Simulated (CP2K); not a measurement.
**C5H8 (1,1-dimethylallene), step by step**

We compute energy and forces (HF/DZVP-MOLOPT-PBE0-GTH), then energy and gradient (HF/DZVP-MOLOPT-PBE0-GTH), then energy and gradient (HF/DZVP-MOLOPT-PBE0-GTH) of C5H8 (1,1-dimethylallene). The setting varied is the eps schwarz. 

Program for the calculation: CP2K 2026.2.

3 further runs of the same task are left out: 3 set aside as unsound or not needed.

## Step 1: Starting point

C5H8 has 13 atoms, charge 0, and is taken as a singlet. SMILES: `C=C=C(C)C`. The coordinates come from a GFN2-xTB relaxation.

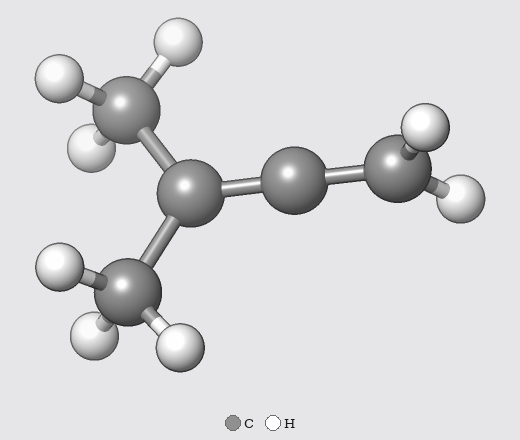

Viewed from a chosen angle; carbon grey, hydrogen white.

## Step 2: Energy and forces at HF/DZVP-MOLOPT-PBE0-GTH (core potential, admm exchange PBEX, admm type ADMM2, eps schwarz 1e-07) (run 4)

File molecule.xyz:

```xyz
13

C     -1.817650     0.659840    -1.416100
C     -0.836160     0.310540    -0.646470
C      0.150030    -0.052060     0.118490
C      0.838240     0.911000     1.046340
C      0.674240    -1.461630     0.132350
H     -2.845500     0.601040    -1.092210
H     -1.653720     1.032780    -2.415490
H      0.766420     0.555880     2.074200
H      0.391270     1.899490     0.983310
H      1.895230     0.985610     0.789580
H      0.578230    -1.886200     1.131530
H      1.730550    -1.469080    -0.136290
H      0.128820    -2.087210    -0.569240
```

File gas.inp:

```
&GLOBAL
  PROJECT gas
  RUN_TYPE ENERGY_FORCE
  PRINT_LEVEL MEDIUM
&END GLOBAL

&FORCE_EVAL
  METHOD Quickstep
  &DFT
    BASIS_SET_FILE_NAME BASIS_MOLOPT_UZH
    BASIS_SET_FILE_NAME BASIS_ADMM_UZH
    POTENTIAL_FILE_NAME POTENTIAL_UZH
    &QS
      METHOD GPW
      EPS_DEFAULT 1.0E-10
    &END QS
    &MGRID
      CUTOFF 400
      REL_CUTOFF 50
      NGRIDS 4
    &END MGRID
    &POISSON
      PERIODIC NONE
      POISSON_SOLVER MULTIPOLE
    &END POISSON
    &SCF
      SCF_GUESS ATOMIC
      EPS_SCF 1.0E-06
      MAX_SCF 50
      &OT
        MINIMIZER CG
        PRECONDITIONER FULL_SINGLE_INVERSE
      &END OT
      &OUTER_SCF
        EPS_SCF 1.0E-06
        MAX_SCF 10
      &END OUTER_SCF
    &END SCF
    &XC
      &XC_FUNCTIONAL NONE
      &END XC_FUNCTIONAL
      &HF
        FRACTION 1
        &SCREENING
          EPS_SCHWARZ 1.0E-07
        &END SCREENING
        &MEMORY
          MAX_MEMORY 1750
        &END MEMORY
      &END HF
    &END XC
    &AUXILIARY_DENSITY_MATRIX_METHOD
      ADMM_TYPE ADMM2
      EXCH_CORRECTION_FUNC PBEX
    &END AUXILIARY_DENSITY_MATRIX_METHOD
    &PRINT
      &MOMENTS
        PERIODIC F
        REFERENCE COM
        MAX_MOMENT 1
      &END MOMENTS
      &MO_CUBES
        NLUMO 3
        NHOMO -1
        WRITE_CUBE F
      &END MO_CUBES
      &HIRSHFELD OFF
      &END HIRSHFELD
    &END PRINT
  &END DFT
  &SUBSYS
    &CELL
      ABC 11.7 11 11.5
      PERIODIC NONE
    &END CELL
    &TOPOLOGY
      COORD_FILE_NAME molecule.xyz
      COORD_FILE_FORMAT XYZ
      &CENTER_COORDINATES
      &END CENTER_COORDINATES
    &END TOPOLOGY
    &KIND C
      BASIS_SET ORB DZVP-MOLOPT-PBE0-GTH-q4
      BASIS_SET AUX_FIT admm-dzp-q4
      POTENTIAL GTH-PBE0-q4
    &END KIND
    &KIND H
      BASIS_SET ORB DZVP-MOLOPT-PBE0-GTH-q1
      BASIS_SET AUX_FIT admm-dzp-q1
      POTENTIAL GTH-PBE0-q1
    &END KIND
  &END SUBSYS
  &PRINT
    &FORCES ON
    &END FORCES
  &END PRINT
&END FORCE_EVAL
```

Started as:

```sh
OMP_NUM_THREADS=2 cp2k.psmp -i gas.inp > gas.out 2>&1
```

What it wrote (excerpt; [...] marks lines left out):

```text
CP2K| version string:                                       CP2K version 2026.2
[...]
 GLOBAL| Method name                                                        CP2K
[...]
 GLOBAL| Run type                                                   ENERGY_FORCE
[...]
 DFT| Spin restricted Kohn-Sham (RKS) calculation                            RKS
 DFT| Multiplicity                                                             1
[...]
 DFT| Charge                                                                   0
[...]
 QS| Method:                                                                 GPW
[...]
 QS| Density cutoff [a.u.]:                                                200.0
[...]
 QS| Relative density cutoff [a.u.]:                                        25.0
[...]
                             - Atoms:                                         13
[...]
                             - Spherical basis functions:                    105
[...]
 Number of electrons:                                                         28
[...]
     1 OT CG       0.80E-01    3.5     0.13566721       -28.2412233231 -2.82E+01
[...]
    29 OT CG       0.68E-01    3.0     0.00000071       -32.0294929707 -7.67E-11
  *** SCF run converged in    29 steps ***
[...]
  Overlap energy of the core charge distribution:               0.00000767768419
  Self energy of the core charge distribution:                -77.60143588888488
  Core Hamiltonian energy:                                     24.35458909566681
  Hartree energy:                                              31.61684595020782
  Exchange-correlation energy:                                 -0.35807000046337
  Hartree-Fock Exchange energy:                               -10.04142980487966
  Total energy:                                               -32.02949297066909
[...]
  Dipole moment [Debye]
    X=  0.5267089E+00 Y= -0.1987583E+00 Z=  0.4055157E+00  Total=      0.6938084
[...]
 HOMO - LUMO gap [eV] :   13.750936
[...]
 ENERGY| Total FORCE_EVAL ( QS ) energy [hartree]            -32.029492970693155
 FORCES| Atomic forces [hartree/bohr]
 FORCES|   Atom     x               y               z               |f|
 FORCES|      1 -2.56258642E-02  9.66820712E-03 -1.97419411E-02   3.37624553E-02
 FORCES|      2  6.28614295E-03 -2.91314942E-03  4.49530674E-03   8.25892338E-03
 FORCES|      3  4.51222106E-03 -1.32284918E-03  4.00044293E-03   6.17362231E-03
 FORCES|      4  4.62197673E-03  1.03212792E-02  7.01204780E-03   1.33064002E-02
 FORCES|      5  2.49483976E-03 -1.28895355E-02 -2.12560047E-03   1.32997191E-02
 FORCES|      6 -4.90385467E-03 -1.12305789E-03  3.68175352E-03   6.23412854E-03
 FORCES|      7  3.02085329E-03  1.68214364E-03 -5.17289439E-03   6.22205739E-03
 FORCES|      8  5.52296934E-04 -8.16943610E-04  5.66086190E-03   5.74611053E-03
 FORCES|      9 -8.08732031E-04  5.52089092E-03  1.16964049E-03   5.70108261E-03
 FORCES|     10  5.42715095E-03  1.09613861E-03 -1.41841728E-06   5.53673995E-03
 FORCES|     11  2.90708225E-04 -3.09871790E-03  4.72924049E-03   5.66147326E-03
 FORCES|     12  5.39738489E-03 -1.39646903E-03 -9.75330021E-04   5.65978427E-03
 FORCES|     13 -1.28550412E-03 -4.65604764E-03 -2.73064655E-03   5.54866931E-03
[...]
```

Run time: 2.3 min. Hardware: 2 threads of Arm Neoverse V1, shared host; peak memory 1.5 GiB.

## Step 3: Energy and forces at HF/DZVP-MOLOPT-PBE0-GTH (core potential, admm exchange PBEX, admm type ADMM2, eps schwarz 1e-09) (run 5)

molecule.xyz is that of step 2.

File mol.inp:

```
&GLOBAL
    PROJECT_NAME mol
    RUN_TYPE ENERGY_FORCE
    PRINT_LEVEL MEDIUM
&END GLOBAL

&FORCE_EVAL
    METHOD Quickstep
    &DFT
        BASIS_SET_FILE_NAME BASIS_MOLOPT_UZH
        BASIS_SET_FILE_NAME BASIS_ADMM_UZH
        POTENTIAL_FILE_NAME POTENTIAL_UZH
        &QS
            METHOD GPW
            EPS_DEFAULT 1.0E-10
        &END QS
        # real-space grids
        &MGRID
            CUTOFF 400
            REL_CUTOFF 50
            NGRIDS 4
        &END MGRID
        &POISSON
            PERIODIC NONE
            POISSON_SOLVER MULTIPOLE
        &END POISSON
        # self-consistent field
        &SCF
            SCF_GUESS ATOMIC
            EPS_SCF 1.0E-06
            MAX_SCF 50
            &OT
                MINIMIZER CG
                PRECONDITIONER FULL_SINGLE_INVERSE
            &END OT
            &OUTER_SCF
                EPS_SCF 1.0E-06
                MAX_SCF 10
            &END OUTER_SCF
        &END SCF
        # functional
        &XC
            &XC_FUNCTIONAL NONE
            &END XC_FUNCTIONAL
            # exact exchange
            &HF
                FRACTION 1
                &SCREENING
                    EPS_SCHWARZ 1.0E-09
                &END SCREENING
                &MEMORY
                    MAX_MEMORY 1750
                &END MEMORY
            &END HF
        &END XC
        &AUXILIARY_DENSITY_MATRIX_METHOD
            ADMM_TYPE ADMM2
            EXCH_CORRECTION_FUNC PBEX
        &END AUXILIARY_DENSITY_MATRIX_METHOD
        &PRINT
            &MOMENTS
                PERIODIC F
                REFERENCE COM
                MAX_MOMENT 1
            &END MOMENTS
            &MO_CUBES
                NLUMO 3
                NHOMO -1
                WRITE_CUBE F
            &END MO_CUBES
            &HIRSHFELD OFF
            &END HIRSHFELD
        &END PRINT
    &END DFT
    # atoms, cell and kinds
    &SUBSYS
        # box in angstrom
        &CELL
            ABC 11.7 11 11.5
            PERIODIC NONE
        &END CELL
        &TOPOLOGY
            COORD_FILE_NAME molecule.xyz
            COORD_FILE_FORMAT XYZ
            &CENTER_COORDINATES
            &END CENTER_COORDINATES
        &END TOPOLOGY
        &KIND C
            BASIS_SET ORB DZVP-MOLOPT-PBE0-GTH-q4
            BASIS_SET AUX_FIT admm-dzp-q4
            POTENTIAL GTH-PBE0-q4
        &END KIND
        &KIND H
            BASIS_SET ORB DZVP-MOLOPT-PBE0-GTH-q1
            BASIS_SET AUX_FIT admm-dzp-q1
            POTENTIAL GTH-PBE0-q1
        &END KIND
    &END SUBSYS
    # extra output
    &PRINT
        &FORCES ON
        &END FORCES
    &END PRINT
&END FORCE_EVAL
```

Started as:

```sh
OMP_NUM_THREADS=2 cp2k.psmp -i mol.inp -o mol.out
```

What it wrote (excerpt; [...] marks lines left out):

```text
CP2K| version string:                                       CP2K version 2026.2
[...]
 GLOBAL| Method name                                                        CP2K
[...]
 GLOBAL| Run type                                                   ENERGY_FORCE
[...]
 DFT| Spin restricted Kohn-Sham (RKS) calculation                            RKS
 DFT| Multiplicity                                                             1
[...]
 DFT| Charge                                                                   0
[...]
 QS| Method:                                                                 GPW
[...]
 QS| Density cutoff [a.u.]:                                                200.0
[...]
 QS| Relative density cutoff [a.u.]:                                        25.0
[...]
                             - Atoms:                                         13
[...]
                             - Spherical basis functions:                    105
[...]
 Number of electrons:                                                         28
[...]
     1 OT CG       0.80E-01    3.6     0.13566716       -28.2412241318 -2.82E+01
[...]
    29 OT CG       0.68E-01    3.0     0.00000071       -32.0294930149 -7.69E-11
  *** SCF run converged in    29 steps ***
[...]
  Overlap energy of the core charge distribution:               0.00000767768419
  Self energy of the core charge distribution:                -77.60143588888488
  Core Hamiltonian energy:                                     24.35458903921094
  Hartree energy:                                              31.61684603435233
  Exchange-correlation energy:                                 -0.35806998251019
  Hartree-Fock Exchange energy:                               -10.04142989479940
  Total energy:                                               -32.02949301494701
[...]
  Dipole moment [Debye]
    X=  0.5267081E+00 Y= -0.1987561E+00 Z=  0.4055164E+00  Total=      0.6938076
[...]
 HOMO - LUMO gap [eV] :   13.750935
[...]
 ENERGY| Total FORCE_EVAL ( QS ) energy [hartree]            -32.029493014970583
[...]
```

Wall time 2.3 min (2 threads of Arm Neoverse V1, shared host); peak memory 1.5 GiB.

## Step 4: Energy and gradient at HF/DZVP-MOLOPT-PBE0-GTH (core potential, admm exchange PBEX, admm type ADMM2, eps schwarz 1e-11) (run 6)

molecule.xyz is that of step 3.

File qs.inp:

```
&FORCE_EVAL
  METHOD QS
  &DFT
    BASIS_SET_FILE_NAME BASIS_MOLOPT_UZH
    BASIS_SET_FILE_NAME BASIS_ADMM_UZH
    POTENTIAL_FILE_NAME POTENTIAL_UZH
    CHARGE 0
    MULTIPLICITY 1
    &QS
      METHOD GPW
      EPS_DEFAULT 1.0E-10
    &END QS
    &MGRID
      CUTOFF 400
      REL_CUTOFF 50
      NGRIDS 4
    &END MGRID
    &POISSON
      PERIODIC NONE
      POISSON_SOLVER MULTIPOLE
    &END POISSON
    &SCF
      SCF_GUESS ATOMIC
      EPS_SCF 1.0E-06
      MAX_SCF 50
      &OT ON
        MINIMIZER CG
        PRECONDITIONER FULL_SINGLE_INVERSE
      &END OT
      &OUTER_SCF
        EPS_SCF 1.0E-06
        MAX_SCF 10
      &END OUTER_SCF
    &END SCF
    &XC
      &XC_FUNCTIONAL NONE
      &END XC_FUNCTIONAL
      &HF
        FRACTION 1
        &SCREENING
          EPS_SCHWARZ 1.0E-11
          SCREEN_ON_INITIAL_P F
        &END SCREENING
        &INTERACTION_POTENTIAL
          POTENTIAL_TYPE COULOMB
        &END INTERACTION_POTENTIAL
        &MEMORY
          MAX_MEMORY 1750
        &END MEMORY
      &END HF
    &END XC
    &AUXILIARY_DENSITY_MATRIX_METHOD
      ADMM_TYPE ADMM2
      EXCH_CORRECTION_FUNC PBEX
    &END AUXILIARY_DENSITY_MATRIX_METHOD
    &PRINT
      &MOMENTS
        PERIODIC F
        REFERENCE COM
        MAX_MOMENT 1
      &END MOMENTS
      &MO_CUBES
        NLUMO 3
        NHOMO -1
        WRITE_CUBE F
      &END MO_CUBES
      &HIRSHFELD OFF
      &END HIRSHFELD
    &END PRINT
  &END DFT
  &SUBSYS
    &CELL
      ABC [angstrom] 11.7 11 11.5
      PERIODIC NONE
    &END CELL
    &TOPOLOGY
      COORD_FILE_NAME molecule.xyz
      COORD_FILE_FORMAT XYZ
      &CENTER_COORDINATES
      &END CENTER_COORDINATES
    &END TOPOLOGY
    &KIND C
      BASIS_SET ORB DZVP-MOLOPT-PBE0-GTH-q4
      BASIS_SET AUX_FIT admm-dzp-q4
      POTENTIAL GTH-PBE0-q4
    &END KIND
    &KIND H
      BASIS_SET ORB DZVP-MOLOPT-PBE0-GTH-q1
      BASIS_SET AUX_FIT admm-dzp-q1
      POTENTIAL GTH-PBE0-q1
    &END KIND
  &END SUBSYS
  &PRINT
    &FORCES ON
    &END FORCES
  &END PRINT
&END FORCE_EVAL

&GLOBAL
  PROJECT_NAME qs
  RUN_TYPE ENERGY_FORCE
  PRINT_LEVEL MEDIUM
&END GLOBAL
```

Started as:

```sh
OMP_NUM_THREADS=2 cp2k.psmp qs.inp > qs.out
```

What it wrote (excerpt; [...] marks lines left out):

```text
CP2K| version string:                                       CP2K version 2026.2
[...]
 GLOBAL| Method name                                                        CP2K
[...]
 GLOBAL| Run type                                                   ENERGY_FORCE
[...]
 DFT| Spin restricted Kohn-Sham (RKS) calculation                            RKS
 DFT| Multiplicity                                                             1
[...]
 DFT| Charge                                                                   0
[...]
 QS| Method:                                                                 GPW
[...]
 QS| Density cutoff [a.u.]:                                                200.0
[...]
 QS| Relative density cutoff [a.u.]:                                        25.0
[...]
                             - Atoms:                                         13
[...]
                             - Spherical basis functions:                    105
[...]
 Number of electrons:                                                         28
[...]
     1 OT CG       0.80E-01    3.7     0.13566716       -28.2412241175 -2.82E+01
[...]
    29 OT CG       0.68E-01    2.9     0.00000071       -32.0294930133 -7.67E-11
  *** SCF run converged in    29 steps ***
[...]
  Overlap energy of the core charge distribution:               0.00000767768419
  Self energy of the core charge distribution:                -77.60143588888488
  Core Hamiltonian energy:                                     24.35458904488531
  Hartree energy:                                              31.61684603155111
  Exchange-correlation energy:                                 -0.35806998239832
  Hartree-Fock Exchange energy:                               -10.04142989615288
  Total energy:                                               -32.02949301331545
[...]
  Dipole moment [Debye]
    X=  0.5267082E+00 Y= -0.1987561E+00 Z=  0.4055164E+00  Total=      0.6938077
[...]
 HOMO - LUMO gap [eV] :   13.750935
[...]
 ENERGY| Total FORCE_EVAL ( QS ) energy [hartree]            -32.029493013339469
[...]
```

It took 2.3 min on 2 threads of Arm Neoverse V1, shared host; peak memory 1.5 GiB.

## Step 5: Results

| quantity | value |
| --- | --- |
| run 4, HF/DZVP-MOLOPT-PBE0-GTH: total energy | -32.02949 Eh |
| run 4, HF/DZVP-MOLOPT-PBE0-GTH: dipole moment | 0.69 D |
| run 4, HF/DZVP-MOLOPT-PBE0-GTH: HOMO energy | -9.10 eV |
| run 4, HF/DZVP-MOLOPT-PBE0-GTH: LUMO energy | 4.65 eV |
| run 4, HF/DZVP-MOLOPT-PBE0-GTH: HOMO–LUMO gap | 13.75 eV |
| run 4, HF/DZVP-MOLOPT-PBE0-GTH: largest force on an atom | 1.736 eV/Å |
| run 5, HF/DZVP-MOLOPT-PBE0-GTH: largest force on an atom | 1.684 eV/Å |

The largest force (run 4, HF/DZVP-MOLOPT-PBE0-GTH) is 1.74 eV/Å: the shape isn't a stationary point for this species at this level. The largest force (run 6, HF/DZVP-MOLOPT-PBE0-GTH) is 1.68 eV/Å: the shape isn't a stationary point for this species at this level. The largest force (run 5, HF/DZVP-MOLOPT-PBE0-GTH) is 1.68 eV/Å: the shape isn't a stationary point for this species at this level.
